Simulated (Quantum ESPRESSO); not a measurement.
# Band gap under strain: Cl-CC-Cl chair monolayer

Runs of a Cl-CC-Cl chair monolayer, by PBE in Quantum ESPRESSO; each point is a run of its own.

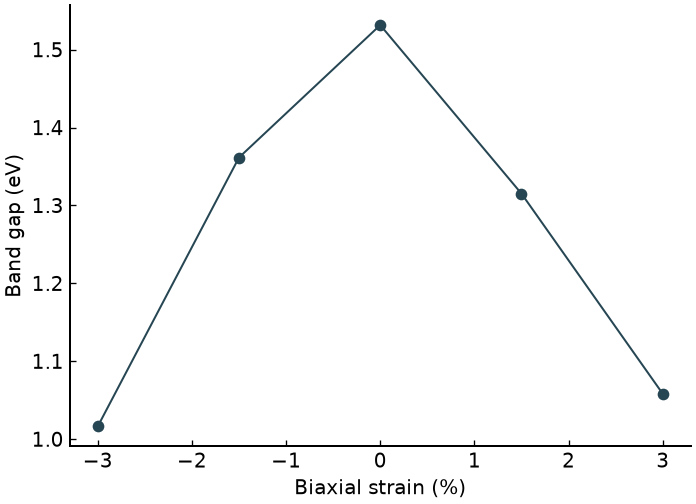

The gap is 1.53 eV in the starting cell, from which the strain counts, 1.02 eV at −3 % and 1.06 eV at +3 %. It is widest at 0 %. The gaps are taken between the mesh's k-points, so a finer mesh can make them a little smaller.

Unless a measurement is named, the values are calculated.

Run time: 17 min on 2 MPI ranks of Arm Neoverse V1, shared host (Quantum ESPRESSO, whole script of 5 runs, PBE, CCl, k-mesh 18×18×1, cutoff 74 Ry).

[This study's Quantum ESPRESSO runs used version 7.5.]
